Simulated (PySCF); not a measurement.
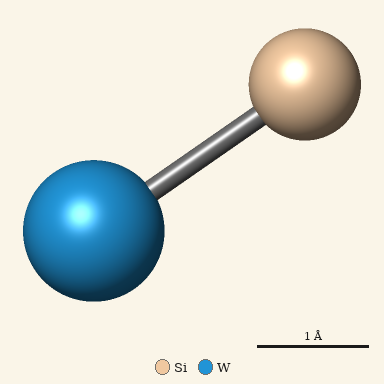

A diatomic species, drawn at its TPSSh/def2-TZVPPD (UKS) bond length. Charge 0, quintet. Singly occupied orbitals: π↑ δ↑↑ σ↑. Program: PySCF 2.14.0; Si def2-TZVPPD, W def2-TZVPPD with ECP60; scalar-relativistic core potentials.

Give the equilibrium distance, the harmonic wavenumber and the dissociation energy to ground-configuration atoms with CCSD/def2-TZVPPD (ROHF); HF/def2-TZVPPD (ROHF); PBE0/def2-TZVPPD (UKS); PW91/def2-TZVPPD (UKS); TPSSh/def2-TZVPPD (UKS).

The species is WSi.

| level | r_e (Å) | ω_e (cm⁻¹) | D_e (eV) |
| --- | --- | --- | --- |
| CCSD/def2-TZVPPD (ROHF) | 2.314 | 412 | 2.81 |
| HF/def2-TZVPPD (ROHF) | 2.305 | 395 | 0.62 |
| PBE0/def2-TZVPPD (UKS) | 2.326 | 380 | 3.42 |
| PW91/def2-TZVPPD (UKS) | 2.323 | 402 | 3.88 |
| TPSSh/def2-TZVPPD (UKS) | 2.329 | 387 | 3.51 |

The run warned: large T1 diagnostic. The determinant isn't a pure spin state (⟨S²⟩ up to 6.36).
